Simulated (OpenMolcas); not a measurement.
## Geometry relaxation of CH₃ClSi (part 1 of 4)

System: CH₃ClSi.
Method: MP2/6-31+G*, RHF (OpenMolcas 26.06).

The geometry comes from this level: PBE0-D4/def2-TZVP.

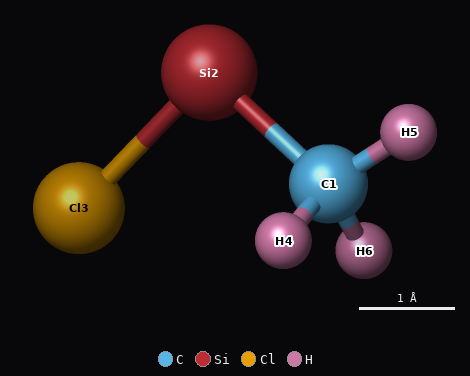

**Figure 1.** The input geometry (ball-and-stick view, seen at a tilt; atoms are numbered from 1 in the order of the input).

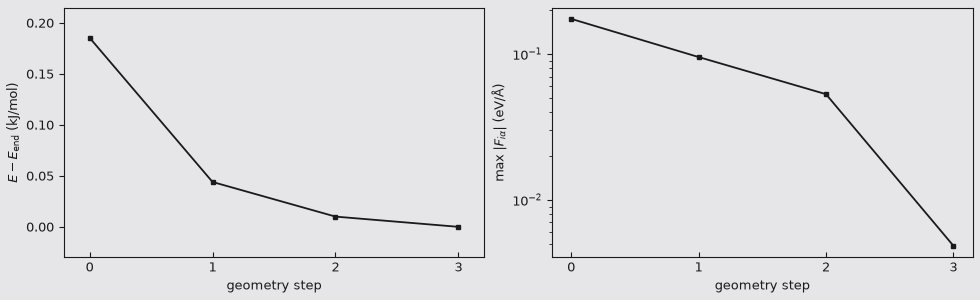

**Figure 2.** Progress of the relaxation, step by step (steps are counted from 0). Over 3 geometry steps the energy falls by 0.19 kJ/mol. The largest force component goes from 0.17 to 0.0048 eV/Å. The atom that moves furthest after the best rigid fit is Si2 (0.011 Å). Largest moves by element: Si 0.011 Å, H 0.010 Å, Cl 0.009 Å, C 0.002 Å. Among the contacts that change: C1–Si2 1.887 → 1.897 Å. (Atoms are counted from 1 in the order of the input.)

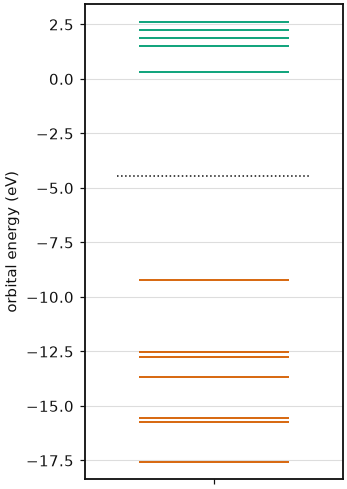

**Figure 3.** Orbital energies near the frontier (SCF reference); the dotted line parts filled from empty levels, and levels within 0.02 eV of each other stand side by side. Highest filled −9.24 eV, lowest empty 0.33 eV, 9.57 eV apart.

These pictures come from the run below.

## Input
```
* CH3ClSi MP2

&GATEWAY
 BASLIB=$CurrDir
 COORD
 6
 angstrom
 C       -0.420900       0.376200      -0.177100
 Si       0.228200      -0.642100       1.273100
 Cl       1.857700      -1.533900       0.308500
 H        0.353800       1.065800      -0.531400
 H       -1.308700       0.949900       0.100100
 H       -0.668100      -0.280000      -1.019400
 BASIS=6-31pGs
 GROUP=NoSym
>>> EXPORT MOLCAS_MAXITER=40
>>> Do While

&SEWARD

&SCF
 PRORBITALS=1 1

&MBPT2
 FROZEN=11
 GRDT

&SLAPAF
 KRIGING
>>> EndDo
```

Command:
```bash
export MOLCAS_MEM=1860
pymolcas calc.input > calc.log
```

## Log
```
--- Start Module: gateway ---

                                              &GATEWAY

                       available to each process: 1.9 GB of memory, 1 thread

 Basis Set     1 Label: C.6-31PGS
 Basis set is read from library:.
 basistype.tbl is not found

 Basis Set     2 Label: SI.6-31PGS
 Basis set is read from library:.
 basistype.tbl is not found

 Basis Set     3 Label: CL.6-31PGS
 Basis set is read from library:.
 basistype.tbl is not found

 Basis Set     4 Label: H.6-31PGS
 Basis set is read from library:.
 basistype.tbl is not found

++    Symmetry information:
      ---------------------

                    Character Table for C1

                             E
                    a        1  x, y, xy, Rz, z, xz, Ry, yz, Rx, I
--

++    Basis set information:
      ----------------------

      Basis set label: C.6-31PGS.........

      Electronic valence basis set:
      ------------------
      Associated Effective Charge   6.000000 au
      Associated Actual Charge      6.000000 au
      Nuclear Model: Point charge

      Shell  nPrim  nBasis  Cartesian Spherical Contaminant
         s      11       4        X
         p       5       3        X
         d       1       1                 X

      Basis set label: SI.6-31PGS.........

      Electronic valence basis set:
      ------------------
      Associated Effective Charge  14.000000 au
      Associated Actual Charge     14.000000 au
      Nuclear Model: Point charge

      Shell  nPrim  nBasis  Cartesian Spherical Contaminant
         s      17       5        X
         p      11       4        X
         d       1       1                 X

      Basis set label: CL.6-31PGS.........

      Electronic valence basis set:
      ------------------
      Associated Effective Charge  17.000000 au
      Associated Actual Charge     17.000000 au
      Nuclear Model: Point charge

      Shell  nPrim  nBasis  Cartesian Spherical Contaminant
         s      17       5        X
         p      11       4        X
         d       1       1                 X

      Basis set label: H.6-31PGS.........

      Electronic valence basis set:
      ------------------
      Associated Effective Charge   1.000000 au
      Associated Actual Charge      1.000000 au
      Nuclear Model: Point charge

      Shell  nPrim  nBasis  Cartesian Spherical Contaminant
         s       4       2        X
--

++    Molecular structure info:
      -------------------------

                    ************************************************
                    **** Cartesian Coordinates / bohr, angstrom ****
                    ************************************************

     Center  Label                x              y              z                     x              y              z
        1      C1              -0.795386       0.710915      -0.334670             -0.420900       0.376200      -0.177100
        2      SI2              0.431236      -1.213393       2.405810              0.228200      -0.642100       1.273100
        3      CL3              3.510544      -2.898651       0.582981              1.857700      -1.533900       0.308500
        4      H4               0.668585       2.014070      -1.004200              0.353800       1.065800      -0.531400
        5      H5              -2.473085       1.795051       0.189162             -1.308700       0.949900       0.100100
        6      H6              -1.262526      -0.529123      -1.926387             -0.668100      -0.280000      -1.019400

                    ***************************************
                    *    InterNuclear Distances / bohr    *
                    ***************************************

               1 C1            2 SI2           3 CL3           4 H4            5 H5            6 H6
    1 C1       0.000000
    2 SI2      3.566202        0.000000
    3 CL3      5.693161        3.955369        0.000000
    4 H4       2.071158        4.701173        5.893276        0.000000
    5 H5       2.065048        4.732794        7.615100        3.367814        0.000000
    6 H6       2.071105        4.701594        5.890143        3.323771        3.367905        0.000000

                    *******************************************
                    *    InterNuclear Distances / angstrom    *
                    *******************************************

               1 C1            2 SI2           3 CL3           4 H4            5 H5            6 H6
    1 C1       0.000000
    2 SI2      1.887153        0.000000
    3 CL3      3.012691        2.093091        0.000000
    4 H4       1.096009        2.487754        3.118587        0.000000
    5 H5       1.092776        2.504487        4.029737        1.782170        0.000000
    6 H6       1.095982        2.487976        3.116929        1.758864        1.782218        0.000000

                    **************************************
                    *    Valence Bond Angles / degree    *
                    **************************************
                          Atom centers                 Phi
                      4 H4       1 C1       5 H5       109.02
                      4 H4       1 C1       6 H6       106.72
                      5 H5       1 C1       6 H6       109.03
--

            Nuclear Potential Energy            128.15323329 au

--- Stop Module: gateway /rc=_RC_ALL_IS_WELL_ ---

>>> EXPORT MOLCAS_MAXITER = 40

--- Start Module: seward ---

                                              &SEWARD

                       available to each process: 1.9 GB of memory, 1 thread

               SEWARD will generate:
                  Multipole Moment integrals up to order  2
                  Kinetic Energy integrals
                  Nuclear Attraction integrals (point charge)
                  One-Electron Hamiltonian integrals
                  Velocity integrals
                  Orbital angular momentum around (  1.5671  -1.5836   1.0378 )
                  Velocity quadrupole around (  1.5671  -1.5836   1.0378 )
                  Two-Electron Repulsion integrals

                   Integrals are discarded if absolute value <: 1.00E-14
                   Integral cutoff threshold is set to       <: 1.00E-16

            Nuclear Potential Energy            128.15323329 au

      Basis set specifications :
      Symmetry species         a
      Basis functions           68

--- Stop Module: seward /rc=_RC_ALL_IS_WELL_ ---
--- Module seward spent 1 second ---

--- Start Module: scf ---

                                                &SCF

                       available to each process: 1.9 GB of memory, 1 thread

++    Input section:
      --------------

      Header of the integral files:

      Cartesian coordinates in angstrom:
      -----------------------------------------------------
      No.  Label        X            Y            Z
      -----------------------------------------------------
       1   C1        -0.42090000   0.37620000  -0.17710000
       2   SI2        0.22820000  -0.64210000   1.27310000
       3   CL3        1.85770000  -1.53390000   0.30850000
       4   H4         0.35380000   1.06580000  -0.53140000
       5   H5        -1.30870000   0.94990000   0.10010000
       6   H6        -0.66810000  -0.28000000  -1.01940000
      -----------------------------------------------------
      Nuclear repulsion energy =  128.15323329
--

++    Orbital specifications:
      -----------------------

      Symmetry species               1
                                     a
      Frozen orbitals                0
      Occupied orbitals             20
      Secondary orbitals            48
      Deleted orbitals               0
      Total number of orbitals      68
      Number of basis functions     68
--

      Molecular charge                           0.000

++    Optimization specifications:
      ----------------------------

      SCF Algorithm: Conventional
      Minimized density differences are used
      Number of density matrices in core                 5
      Maximum number of NDDO SCF iterations            400
      Maximum number of HF SCF iterations              400
      Threshold for SCF energy change             1.00E-09
      Threshold for density matrix                1.00E-04
      Threshold for Fock matrix                   1.50E-04
      Threshold for linear dependence             1.00E-09
      Threshold at which DIIS is turned on        1.50E-01
      Maximum depth in the DIIS procedure                5
      Maximum depth in the BFGS Hessian update          30
      Threshold at which QNR/C2DIIS is turned on  7.50E-02
      Threshold for Norm(delta) (QNR/C2DIIS)      1.00E-03
      All orbitals punched on: SCFORB
--

      Input vectors read from INPORB
      Orbital file label: *Guess orbitals

++ Convergence information
                                   SCF        iterations: Energy and convergence statistics

Iter     Tot. SCF        One-elec.       Two-elec.     Energy      Max Dij or  Max Fij      DNorm      TNorm      AccCon     Time
         Energy          Energy          Energy        Change      Delta Norm                                                in Sec.
   1  -787.824154420 -1342.051170065   426.073782358   0.00E+00    1.28E-01*   1.02E-01*    8.71E+00   1.53E+02   None         0.
   2  -788.001569524 -1344.823146035   428.668343224  -1.77E-01*   6.49E-02*   2.21E-02*    1.63E+00   1.54E+02   EDIIS        0.
   3  -788.017900497 -1344.013238048   427.842104265  -1.63E-02*   1.99E-02*   8.91E-03*    5.91E-01   1.53E+02   c2DIIS       0.
   4  -788.020392658 -1344.248662860   428.075036916  -2.49E-03*   1.61E-02*   2.99E-03*    1.28E-01   1.53E+02   QNRc2DIIS    0.
   5  -788.020816733 -1344.190500237   428.016450218  -4.24E-04*   9.29E-03*   1.65E-03*    3.62E-02   1.53E+02   QNRc2DIIS    0.
   6  -788.020919286 -1344.195885905   428.021733333  -1.03E-04*   1.41E-03*   2.05E-04*    1.09E-02   1.53E+02   QNRc2DIIS    0.
   7  -788.020921793 -1344.200552507   428.026397428  -2.51E-06*   4.80E-04    7.14E-05     2.45E-03   1.53E+02   QNRc2DIIS    0.
   8  -788.020922021 -1344.199377203   428.025221896  -2.29E-07*   8.35E-05    2.42E-05     6.66E-04   1.53E+02   QNRc2DIIS    0.
   9  -788.020922034 -1344.199575482   428.025420161  -1.30E-08*   3.49E-05    5.80E-06     2.00E-04   1.53E+02   QNRc2DIIS    0.
  10  -788.020922035 -1344.199721762   428.025566441  -1.13E-09*   6.30E-06    1.70E-06     7.40E-05   1.53E+02   QNRc2DIIS    0.
  11  -788.020922035 -1344.199625492   428.025470170  -5.00E-11    1.64E-06    4.47E-07     1.84E-05   1.53E+02   QNRc2DIIS    0.

       Convergence after  11 Iterations
--

 *****************************************************************************************************************************
 *                                             SCF/KS-DFT Program, Final results                                             *
 *                                                       Final Results                                                       *
 *****************************************************************************************************************************

::    Total SCF energy                               -788.0209220355
      One-electron energy                           -1344.1996254917
      Two-electron energy                             428.0254701700
      Nuclear repulsion energy                        128.1532332862
      Kinetic energy (interpolated)                   788.2214913900
      Virial theorem                                    0.9997455419
      Total spin, S(S+1)                                0.0000000000
      Total spin, S                                     0.0000000000
      Max non-diagonal density matrix element           0.0000010122
      Max non-diagonal Fock matrix element              0.0000000564

      All orbitals with orbital energies smaller than  E(LUMO)+0.5 are printed

++    Molecular orbitals:
      -------------------

      Title: SCF orbitals

      Molecular orbitals for symmetry species 1: a

          Orbital            1         2         3         4         5         6         7         8         9        10
          Energy         -104.8052  -68.8244  -11.2206  -10.5457   -8.0136   -8.0117   -8.0111   -6.1781   -4.2804   -4.2798
          Occ. No.          2.0000    2.0000    2.0000    2.0000    2.0000    2.0000    2.0000    2.0000    2.0000    2.0000

          Orbital           11        12        13        14        15        16        17        18        19        20
          Energy           -4.2773   -1.0932   -0.9622   -0.6450   -0.5809   -0.5735   -0.5022   -0.4695   -0.4609   -0.3390
          Occ. No.          2.0000    2.0000    2.0000    2.0000    2.0000    2.0000    2.0000    2.0000    2.0000    2.0000

          Orbital           21        22        23        24        25        26        27        28        29        30
          Energy            0.0128    0.0559    0.0685    0.0826    0.0962    0.1197    0.1374    0.1399    0.1437    0.1668
          Occ. No.          0.0000    0.0000    0.0000    0.0000    0.0000    0.0000    0.0000    0.0000    0.0000    0.0000

          Orbital           31        32        33        34        35        36        37        38        39        40
          Energy            0.1721    0.1953    0.2070    0.2264    0.2564    0.3148    0.3341    0.4575    0.4896    0.5031
          Occ. No.          0.0000    0.0000    0.0000    0.0000    0.0000    0.0000    0.0000    0.0000    0.0000    0.0000

          Orbital           41
          Energy            0.5081
          Occ. No.          0.0000

--

++    Molecular charges:
      ------------------

      Mulliken charges per centre and basis function type
      ---------------------------------------------------

                C1      SI2     CL3     H4      H5      H6
      1s       3.4092  5.9408  5.9218  0.7629  0.7792  0.7629
      2px      1.1427  2.3171  3.6766  0.0000  0.0000  0.0000
      2pz      1.1532  2.8343  3.8526  0.0000  0.0000  0.0000
      2py      1.1511  2.2652  3.8478  0.0000  0.0000  0.0000
      3d2+     0.0025  0.0186  0.0029  0.0000  0.0000  0.0000
      3d1+     0.0042  0.0356  0.0053  0.0000  0.0000  0.0000
      3d0      0.0045  0.0181  0.0016  0.0000  0.0000  0.0000
      3d1-     0.0091  0.0354  0.0020  0.0000  0.0000  0.0000
      3d2-     0.0125  0.0259  0.0044  0.0000  0.0000  0.0000
      Total    6.8888 13.4911 17.3151  0.7629  0.7792  0.7629

      N-E     -0.8888  0.5089 -0.3151  0.2371  0.2208  0.2371

      Total electronic charge=   40.000000

      Total            charge=   -0.000000
--

++    Molecular properties:
      ---------------------

      Charge (e):
                      =   -0.0000
      Dipole Moment (debye):
      Origin of the operator (angstrom)=    0.8293   -0.8380    0.5492
                   X= -1.7500E+00               Y=  1.4334E+00               Z= -2.8000E-01           Total=  2.2793E+00
      Quadrupole Moment (debye*angstrom):
      Origin of the operator (angstrom)=    0.8293   -0.8380    0.5492
                  XX= -3.3733E+01              XY=  1.6072E+00              XZ=  1.5483E+00              YY= -3.2406E+01
                  YZ=  8.2074E-01              ZZ= -3.6420E+01
      In traceless form (debye*angstrom)
                  XX=  6.7986E-01              XY=  2.4108E+00              XZ=  2.3224E+00              YY=  2.6702E+00
                  YZ=  1.2311E+00              ZZ= -3.3500E+00
--

--- Stop Module: scf /rc=_RC_ALL_IS_WELL_ ---
--- Module scf spent 1 second ---

--- Start Module: mbpt2 ---

                                               &MBPT2

                       available to each process: 1.9 GB of memory, 1 thread

WARNING!
Default frozen orbitals as non valence orbitals is overwritten by user input.
Default values:   8

      Cartesian coordinates in angstrom:
      -----------------------------------------------------
      No.  Label        X            Y            Z
      -----------------------------------------------------
       1   C1        -0.42090000   0.37620000  -0.17710000
       2   SI2        0.22820000  -0.64210000   1.27310000
       3   CL3        1.85770000  -1.53390000   0.30850000
       4   H4         0.35380000   1.06580000  -0.53140000
       5   H5        -1.30870000   0.94990000   0.10010000
       6   H6        -0.66810000  -0.28000000  -1.01940000
      -----------------------------------------------------
      Nuclear repulsion energy =  128.15323329

      Contents of RUNFILE file:
      -------------------------

      Symmetry species                           1
                                                 a
      Number of basis functions                 68
      Frozen occupied orbitals                  11
      Active occupied orbitals                   9
      Active external orbitals                  48
      Deleted external orbitals                  0

      Reference numbers of frozen occupied orbitals according to the original input sequence
      symmetry species 1                        1  2  3  4  5  6  7  8  9 10 11

      Energies of the active occupied orbitals
```

Cost: the OpenMolcas run behind this (6 atoms in its input) took 33 s of wall time on one thread of Arm Neoverse V1. The host was shared with other jobs, which can slow a run.
